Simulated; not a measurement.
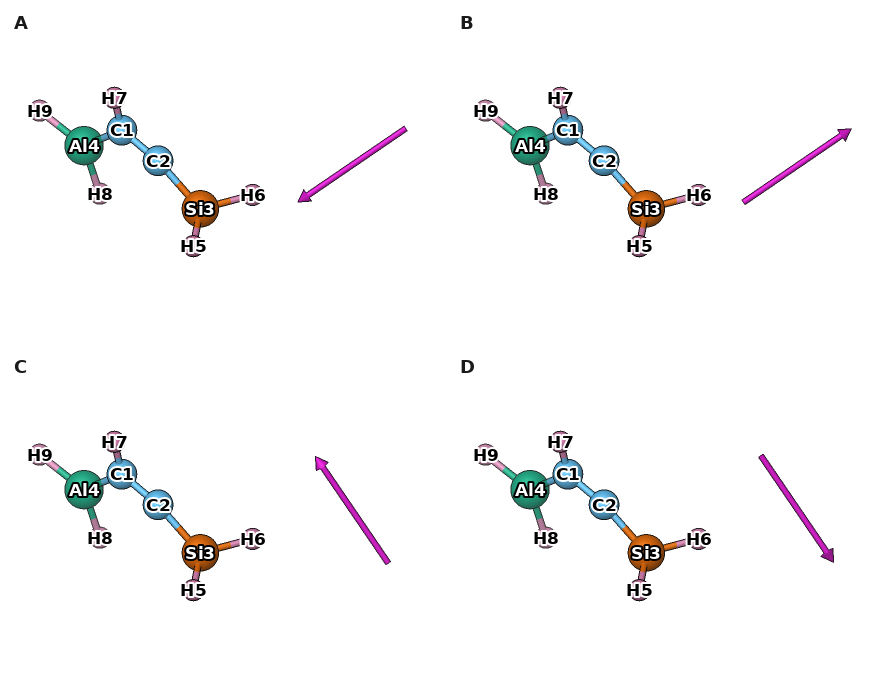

The same molecule four times, each with an arrow. The geometry was computed by an optimisation with PBE-D4/def2-SVP. No frequency run is at hand to confirm it as a minimum. Properties computed with RKS PBE-D4/def2-SVP.

**Which arrow points along the dipole moment, from the negative to the positive end?**

C. The dipole moment is 0.34 D; it points from the side of H5, H6 to the side of H9 (the outermost atoms at the two ends).

Cost: the run behind this (9 atoms in its input) needed 25 s of wall time on 2 threads of Arm Neoverse V1. The host was shared, so the time is rough. The program was a development build.
